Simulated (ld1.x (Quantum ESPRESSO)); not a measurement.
# Pseudopotential generation for cerium: TM, PBEsol, part 2 of 2

Task: generate the file, and judge it by its errors in other configurations, its logarithmic derivatives, its ghosts and its cutoff.

ld1.x (Quantum ESPRESSO) 7.5; PBEsol, scalar-relativistic. Step numbers count through all parts.

## (3) Configuration tests

File Ce.test.in:

```
 &input
   title='Ce', zed=58., rel=1, dft='PBESOL', iswitch=2,
   config='[Xe] 4f1 5d1 6s1 6p1'
 /
 &test
   file_pseudo='Ce.UPF', nconf=8,
   configts(1)='4f1 5d1 6s1 6p1',
   configts(2)='4f1 5d1 6s2 6p0',
   configts(3)='4f1 5d1 6s1 6p0',
   configts(4)='4f1 5d1 6s0 6p0',
   configts(5)='4f1 5d0 6s0 6p0',
   configts(6)='4f0 5d2 6s2 6p0',
   configts(7)='4f1 5d1 6s1.5 6p0',
   configts(8)='4f1 5d2 6s1 6p0'
 /
```

The run is started by

```bash
$ ld1.x < Ce.test.in > Ce.test.out
```

Ce.test.out, the pseudopotential blocks, each with the warnings that came before it:

```text
     Warning: convergence not achieved
     ---------------------- Testing the pseudopotential ----------------------

     Ce
     scalar relativistic calculation

     atomic number is 58.00   valence charge is  4.00
     dft =PBESOL   lsd =0 sic =0 latt =0  beta=0.20 tr2=1.0E-14
     mesh =1255 r(mesh) = 100.94310 xmin = -7.00 dx = 0.01250

     n l     nl             e AE (Ry)        e PS (Ry)    De AE-PS (Ry)
     4 3     4F   1( 1.00)       -0.48192       -0.48191       -0.00001
     3 2     5D   1( 1.00)       -0.29168       -0.29168        0.00000
     1 0     6S   1( 1.00)       -0.32288       -0.32288        0.00000
     2 1     6P   1( 1.00)       -0.13730       -0.13730       -0.00000

     eps = 2.4E-10  iter =201

     Etot =  -17714.016927 Ry,   -8857.008463 Ha, -241011.478282 eV
     Etotps =    -5.242032 Ry,      -2.621016 Ha,     -71.321479 eV

     Ekin =      22.027620 Ry,      11.013810 Ha,     299.701043 eV
     Encl =      -6.812788 Ry,      -3.406394 Ha,     -92.692700 eV
     Ehrt =       4.474343 Ry,       2.237171 Ha,      60.876538 eV
     Ecxc =      -1.578489 Ry,      -0.789245 Ha,     -21.476443 eV
     Epseu=     -23.352718 Ry,     -11.676359 Ha,    -317.729918 eV

     ---------------------- End of pseudopotential test ----------------------

     Warning: convergence not achieved
     Warning: n=4, l=3 expected 0 nodes, found 1
     ---------------------- Testing the pseudopotential ----------------------

     Ce
     scalar relativistic calculation

     atomic number is 58.00   valence charge is  4.00
     dft =PBESOL   lsd =0 sic =0 latt =0  beta=0.20 tr2=1.0E-14
     mesh =1255 r(mesh) = 100.94310 xmin = -7.00 dx = 0.01250

     n l     nl             e AE (Ry)        e PS (Ry)    De AE-PS (Ry)
     4 3     4F   1( 1.00)       -0.39859       -0.39798       -0.00060
     3 2     5D   1( 1.00)       -0.22586       -0.22663        0.00078
     1 0     6S   1( 2.00)       -0.27709       -0.27711        0.00002
     2 1     6P   1( 0.00)       -0.09807       -0.09773       -0.00034

     eps = 6.9E-11  iter =201

     Etot =  -17714.199227 Ry,   -8857.099613 Ha, -241013.958600 eV
     Etotps =    -5.424597 Ry,      -2.712299 Ha,     -73.805407 eV
     dEtot_ae =      -0.182300 Ry
     dEtot_ps =      -0.182565 Ry,   Delta E=       0.000265 Ry

     Ekin =      21.878305 Ry,      10.939153 Ha,     297.669507 eV
     Encl =      -7.160582 Ry,      -3.580291 Ha,     -97.424688 eV
     Ehrt =       4.732120 Ry,       2.366060 Ha,      64.383766 eV
     Ecxc =      -1.649857 Ry,      -0.824928 Ha,     -22.447445 eV
     Epseu=     -23.224583 Ry,     -11.612291 Ha,    -315.986547 eV

     ---------------------- End of pseudopotential test ----------------------

     Warning: convergence not achieved
     ---------------------- Testing the pseudopotential ----------------------

     Ce
     scalar relativistic calculation

     atomic number is 58.00   valence charge is  4.00
     dft =PBESOL   lsd =0 sic =0 latt =0  beta=0.20 tr2=1.0E-14
     mesh =1255 r(mesh) = 100.94310 xmin = -7.00 dx = 0.01250

     n l     nl             e AE (Ry)        e PS (Ry)    De AE-PS (Ry)
     4 3     4F   1( 1.00)       -0.83377       -0.83119       -0.00258
     3 2     5D   1( 1.00)       -0.63096       -0.63260        0.00164
     1 0     6S   1( 1.00)       -0.62599       -0.62793        0.00194
     2 1     6P   1( 0.00)       -0.39981       -0.40155        0.00174

     eps = 3.6E-11  iter =201

     Etot =  -17713.750676 Ry,   -8856.875338 Ha, -241007.855756 eV
     Etotps =    -4.974999 Ry,      -2.487500 Ha,     -67.688316 eV
     dEtot_ae =       0.266251 Ry
     dEtot_ps =       0.267033 Ry,   Delta E=      -0.000782 Ry

     Ekin =      21.955222 Ry,      10.977611 Ha,     298.716019 eV
     Encl =      -5.391031 Ry,      -2.695515 Ha,     -73.348711 eV
     Ehrt =       3.284898 Ry,       1.642449 Ha,      44.693316 eV
     Ecxc =      -1.368051 Ry,      -0.684025 Ha,     -18.613278 eV
     Epseu=     -23.456039 Ry,     -11.728019 Ha,    -319.135662 eV

     ---------------------- End of pseudopotential test ----------------------

     ---------------------- Testing the pseudopotential ----------------------

     Ce
     scalar relativistic calculation

     atomic number is 58.00   valence charge is  4.00
     dft =PBESOL   lsd =0 sic =0 latt =0  beta=0.20 tr2=1.0E-14
     mesh =1255 r(mesh) = 100.94310 xmin = -7.00 dx = 0.01250

     n l     nl             e AE (Ry)        e PS (Ry)    De AE-PS (Ry)
     4 3     4F   1( 1.00)       -1.33911       -1.33590       -0.00321
     3 2     5D   1( 1.00)       -1.08906       -1.08287       -0.00619  !
     1 0     6S   1( 0.00)       -1.00138       -0.98132       -0.02005  !
     2 1     6P   1( 0.00)       -0.72863       -0.71467       -0.01396  !

     eps = 9.5E-15  iter = 10

     Etot =  -17712.939444 Ry,   -8856.469722 Ha, -240996.818376 eV
     Etotps =    -4.167045 Ry,      -2.083523 Ha,     -56.695539 eV
     dEtot_ae =       1.077483 Ry
     dEtot_ps =       1.074987 Ry,   Delta E=       0.002496 Ry

     Ekin =      22.051089 Ry,      11.025545 Ha,     300.020354 eV
     Encl =      -3.390141 Ry,      -1.695070 Ha,     -46.125216 eV
     Ehrt =       2.066926 Ry,       1.033463 Ha,      28.121960 eV
     Ecxc =      -1.099707 Ry,      -0.549854 Ha,     -14.962281 eV
     Epseu=     -23.795212 Ry,     -11.897606 Ha,    -323.750356 eV

     ---------------------- End of pseudopotential test ----------------------

     ---------------------- Testing the pseudopotential ----------------------

     Ce
     scalar relativistic calculation

     atomic number is 58.00   valence charge is  4.00
     dft =PBESOL   lsd =0 sic =0 latt =0  beta=0.20 tr2=1.0E-14
     mesh =1255 r(mesh) = 100.94310 xmin = -7.00 dx = 0.01250

     n l     nl             e AE (Ry)        e PS (Ry)    De AE-PS (Ry)
     4 3     4F   1( 1.00)       -2.10925       -2.15277        0.04351  !
     3 2     5D   1( 0.00)       -1.73585       -1.62704       -0.10882  !
     1 0     6S   1( 0.00)       -1.50786       -1.40177       -0.10609  !
     2 1     6P   1( 0.00)       -1.17120       -1.09906       -0.07214  !

     eps = 2.0E-15  iter =  7

     Etot =  -17711.532899 Ry,   -8855.766449 Ha, -240977.681355 eV
     Etotps =    -2.802706 Ry,      -1.401353 Ha,     -38.132754 eV
     dEtot_ae =       2.484028 Ry
     dEtot_ps =       2.439326 Ry,   Delta E=       0.044702 Ry

     Ekin =      20.689860 Ry,      10.344930 Ha,     281.499892 eV
     Encl =      -1.299953 Ry,      -0.649976 Ha,     -17.686760 eV
     Ehrt =       0.853572 Ry,       0.426786 Ha,      11.613442 eV
     Ecxc =      -0.729420 Ry,      -0.364710 Ha,      -9.924271 eV
     Epseu=     -22.316765 Ry,     -11.158383 Ha,    -303.635058 eV

     ---------------------- End of pseudopotential test ----------------------

     Warning: convergence not achieved
     ---------------------- Testing the pseudopotential ----------------------

     Ce
     scalar relativistic calculation

     atomic number is 58.00   valence charge is  4.00
     dft =PBESOL   lsd =0 sic =0 latt =0  beta=0.20 tr2=1.0E-14
     mesh =1255 r(mesh) = 100.94310 xmin = -7.00 dx = 0.01250

     n l     nl             e AE (Ry)        e PS (Ry)    De AE-PS (Ry)
     4 3     4F   1( 0.00)       -0.84293       -0.57549       -0.26744  !
     3 2     5D   1( 2.00)       -0.30011       -0.34569        0.04558  !
     1 0     6S   1( 2.00)       -0.29541       -0.29025       -0.00516  !
     2 1     6P   1( 0.00)       -0.10110       -0.09588       -0.00522  !

     eps = 3.2E-11  iter =201

     Etot =  -17713.843472 Ry,   -8856.921736 Ha, -241009.118306 eV
     Etotps =    -5.127965 Ry,      -2.563982 Ha,     -69.769517 eV
     dEtot_ae =       0.173455 Ry
     dEtot_ps =       0.114067 Ry,   Delta E=       0.059388 Ry

     Ekin =       3.940396 Ry,       1.970198 Ha,      53.611819 eV
     Encl =      -7.992973 Ry,      -3.996487 Ha,    -108.749940 eV
     Ehrt =       4.289338 Ry,       2.144669 Ha,      58.359419 eV
     Ecxc =      -1.446765 Ry,      -0.723382 Ha,     -19.684240 eV
     Epseu=      -3.917961 Ry,      -1.958980 Ha,     -53.306575 eV

     ---------------------- End of pseudopotential test ----------------------

     Warning: convergence not achieved
     ---------------------- Testing the pseudopotential ----------------------

     Ce
     scalar relativistic calculation

     atomic number is 58.00   valence charge is  4.00
     dft =PBESOL   lsd =0 sic =0 latt =0  beta=0.20 tr2=1.0E-14
     mesh =1255 r(mesh) = 100.94310 xmin = -7.00 dx = 0.01250

     n l     nl             e AE (Ry)        e PS (Ry)    De AE-PS (Ry)
     4 3     4F   1( 1.00)       -0.60641       -0.60433       -0.00208
     3 2     5D   1( 1.00)       -0.42070       -0.42187        0.00118
     1 0     6S   1( 1.50)       -0.44719       -0.44812        0.00092
     2 1     6P   1( 0.00)       -0.24410       -0.24449        0.00039

     eps = 1.6E-10  iter =201

     Etot =  -17714.018638 Ry,   -8857.009319 Ha, -241011.501569 eV
     Etotps =    -5.243755 Ry,      -2.621877 Ha,     -71.344920 eV
     dEtot_ae =      -0.001712 Ry
     dEtot_ps =      -0.001723 Ry,   Delta E=       0.000011 Ry

     Ekin =      21.919505 Ry,      10.959753 Ha,     298.230065 eV
     Encl =      -6.310122 Ry,      -3.155061 Ha,     -85.853587 eV
     Ehrt =       3.990137 Ry,       1.995069 Ha,      54.288580 eV
     Ecxc =      -1.511395 Ry,      -0.755697 Ha,     -20.563572 eV
     Epseu=     -23.331880 Ry,     -11.665940 Ha,    -317.446405 eV

     ---------------------- End of pseudopotential test ----------------------

     Warning: convergence not achieved
     ---------------------- Testing the pseudopotential ----------------------

     Ce
     scalar relativistic calculation

     atomic number is 58.00   valence charge is  4.00
     dft =PBESOL   lsd =0 sic =0 latt =0  beta=0.20 tr2=1.0E-14
     mesh =1255 r(mesh) = 100.94310 xmin = -7.00 dx = 0.01250

     n l     nl             e AE (Ry)        e PS (Ry)    De AE-PS (Ry)
     4 3     4F   1( 1.00)       -0.28180       -0.23417       -0.04763  !
     3 2     5D   1( 2.00)       -0.15616       -0.15772        0.00156
     1 0     6S   1( 1.00)       -0.23685       -0.23640       -0.00045
     2 1     6P   1( 0.00)       -0.07611       -0.07559       -0.00052

     eps = 2.5E-11  iter =201

     Etot =  -17714.132608 Ry,   -8857.066304 Ha, -241013.052204 eV
     Etotps =    -5.359664 Ry,      -2.679832 Ha,     -72.921940 eV
     dEtot_ae =      -0.115681 Ry
     dEtot_ps =      -0.117632 Ry,   Delta E=       0.001951 Ry

     Ekin =      22.703150 Ry,      11.351575 Ha,     308.892099 eV
     Encl =      -7.204237 Ry,      -3.602118 Ha,     -98.018635 eV
     Ehrt =       5.087363 Ry,       2.543681 Ha,      69.217099 eV
     Ecxc =      -1.729755 Ry,      -0.864877 Ha,     -23.534514 eV
     Epseu=     -24.216186 Ry,     -12.108093 Ha,    -329.477989 eV

     ---------------------- End of pseudopotential test ----------------------
```

Excitation and ionisation energies from 4f1 5d1 6s1 6p1, with the error of the potential. A star marks tests that logged a warning.

```csv
valence configuration,charge,ΔE all-electron (eV),error AE − PS (meV)
4f1 5d1 6s2 6p0 *,0,-2.480,+3.6
4f1 5d1 6s1 6p0 *,+1,3.623,-11
4f1 5d1 6s0 6p0,+2,14.660,+34
4f1 5d0 6s0 6p0,+3,33.797,+608
4f0 5d2 6s2 6p0 *,0,2.360,+808
4f1 5d1 6s1.5 6p0 *,+0.5,-0.023,+0.1
4f1 5d2 6s1 6p0 *,0,-1.574,+27
```

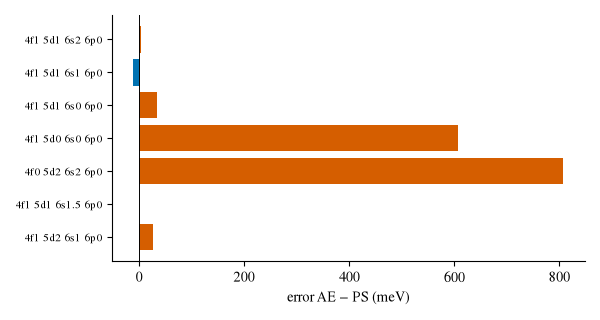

Error of the potential in each test configuration.

## (4) Scattering by logarithmic derivatives

Taken from the files of the generation run. The phase is arctan(r·u′/u) with u = r·R, unwrapped, with energies in Ry. A pole is an energy at which the radial function vanishes at the test radius. The pseudo phase is shifted by a multiple of π to meet the all-electron one at the reference energy. Levels narrower than the energy grid can be missing from the poles. The last column is the largest difference on the grid between −1 and +1 Ry.

| channel | radius (bohr) | reference (Ry) | poles AE | poles PS | window around the reference with phases within 0.05 rad (Ry) | largest difference near zero (rad) |
| --- | --- | --- | --- | --- | --- | --- |
| s | 3.99 | -0.32 | 0.63, 4.70 | 0.56, 2.92 | below 1.1 | 0.032 |
| p | 3.99 | -0.14 | -1.76, 1.36 | 1.08 | -1.6 to 0.2 | 0.053 |
| d | 3.99 | -0.29 | -0.06, 2.74 | -0.06, 3.56 | below 0.5 | 0.204 |
| f | 3.99 | -0.48 | -0.47, 1.71, 4.81 | -0.47, 2.79 | below 0.1 | 1.200 |

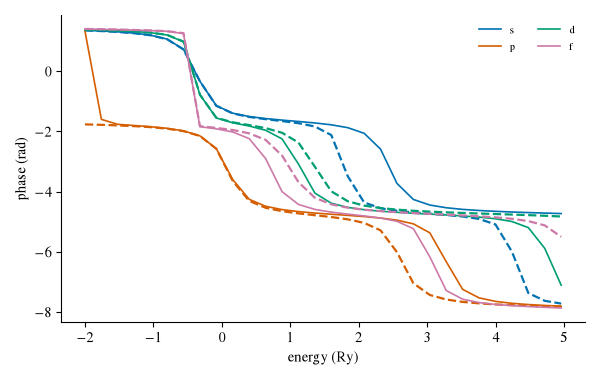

All-electron (solid) and pseudo (dashed) phases against energy.

## (5) Plane-wave convergence, by spherical Bessel functions

This step uses the generator's waves and projectors in a separate script. Basis: spherical Bessel functions vanishing at 20 bohr, q² up to the cutoff; potential fixed at the reference.

All-electron valence levels (Ry): 6p -0.1373, 5d -0.2917, 4f -0.4819, 6s -0.3229. The lowest levels of each channel (Ry) by cutoff; the last column sums, over occupied levels, occupation times the distance from the level at 400 Ry. A positive value at high cutoff is not a bound level.

```
cutoff (Ry)      p #1     p #2     d #1     f #1     s #1  Σ f·Δε (mRy)
          8  -15.4319  -0.1331  -0.2665   0.0740  -0.3227         585.4
         21  -17.7598  -0.1372  -0.2917   0.0740  -0.3229         556.0
         45  -17.8697  -0.1373  -0.2917   0.0740  -0.3229         555.9
         70  -17.8746  -0.1373  -0.2917   0.0739  -0.3229         555.8
        120  -17.8755  -0.1373  -0.2917  -0.4026  -0.3229          79.3
        160  -17.8756  -0.1373  -0.2917  -0.4790  -0.3229           2.9
        180  -17.8756  -0.1373  -0.2917  -0.4812  -0.3229           0.7
        230  -17.8756  -0.1373  -0.2917  -0.4817  -0.3229           0.2
        400  -17.8756  -0.1373  -0.2917  -0.4819  -0.3229           0.0
```

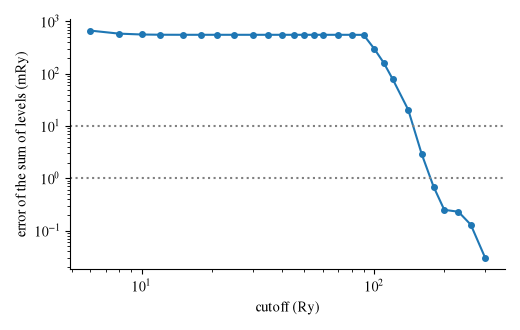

Occupation-weighted error of the valence levels against the cutoff; the dotted lines mark 10 and 1 mRy.

The sum stays within 10 mRy from 160 Ry and within 1 mRy from 180 Ry. The sum leaves out empty levels, which can need more. Ghost test: ghost state, bound below the all-electron valence or empty levels of the same l: p at -243.2 eV.

## (6) Summary of results

The summary covers parts 1 to 2.

| quantity | value |
| --- | --- |
| cutoffs for 10 and 1 mRy, occupied levels | 160 Ry and 180 Ry |
| bound ghosts | p at -243.21 eV |
| largest test error (AE − PS) | +808 meV, for 4f0 5d2 6s2 6p0 (one of 6 tests with a warning) |
| largest phase difference near zero energy, channels read | 1.200 rad |

What this shows: A bound ghost (p) makes it unfit for use: electrons can fall into a state that the atom doesn't have. By total energies transferability is poor: the largest error is 808 meV on 2.4 eV, for 4f0 5d2 6s2 6p0. It counts as very hard, with 160 Ry needed at the looser tolerance. The slowest occupied level is 4f: taken alone it needs 180 Ry to come within 1 mRy, against 15 Ry for 5d. Near zero energy the largest phase difference among the channels read is 1.20 rad, in the f channel.

The run behind this took 4.4 s of wall time on one thread of Arm Neoverse V1. The machine was shared, so the time is rough.
